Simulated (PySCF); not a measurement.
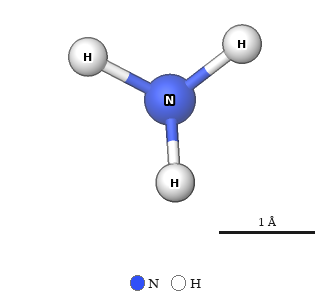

The structure (ball-and-stick view, seen at a tilt). Bond lengths as drawn: H–N 1.01 Å.

# Single-point calculation, with input and output: NH$_{3}$

NH$_{3}$, SMILES N, computed with RI-MP2/def2-QZVPP, RHF (PySCF 2.14.0).

The geometry was optimised with PBE0-D4/def2-TZVP.

## The input (calc.py)
```python
from pyscf import gto, scf, mp

system = gto.M(
    atom='''
N       -0.052561       0.237076       0.112973
H        0.508381      -0.321724       0.744053
H       -0.870764      -0.311232      -0.121989
H        0.483008       0.351427      -0.738701
''',
    verbose=3,
    basis='def2-qzvpp',
    max_memory=1860,
)

mf = scf.RHF(system)
mf = mf.density_fit(auxbasis='def2-universal-jkfit')
mf.conv_tol = 1e-10
mf.kernel()
if not mf.converged:
    mf = mf.newton().run(mf.mo_coeff, mf.mo_occ)

pt = mp.MP2(mf, frozen=1).density_fit().run()
energy = pt.e_tot
print('E(%s) = %.9f' % ('RI-MP2', energy))
```

Command:
```bash
OMP_NUM_THREADS=1 python calc.py
```

## The program's output
```
converged SCF energy = -56.2243922773504
E(DFRMP2) = -56.4751569267374  E_corr = -0.250764649386971
E(SCS-DFRMP2) = -56.4770503934648  E_corr = -0.252658116114375
E(RI-MP2) = -56.475156927
```

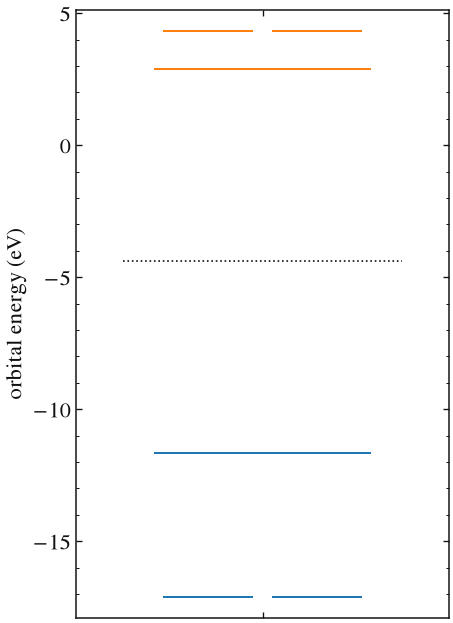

Orbital energies near the frontier (SCF reference); the dotted line parts filled from empty levels, and levels within 0.02 eV of each other stand side by side. Highest filled −11.65 eV, lowest empty 2.87 eV, 14.52 eV apart.

## Summary

```csv
quantity,value
outcome,converged
total energy,−56.475157 hartree
SCF energy,−56.224392 hartree
correlation energy,−0.250765 hartree
basis functions,147
HOMO of the SCF reference,−11.65 eV
LUMO of the SCF reference,2.87 eV
hardware,"1 thread of Intel Xeon (Granite Rapids), 32 GiB of memory available, shared host"
wall time,0.54 s
peak memory,0.14 GiB
```
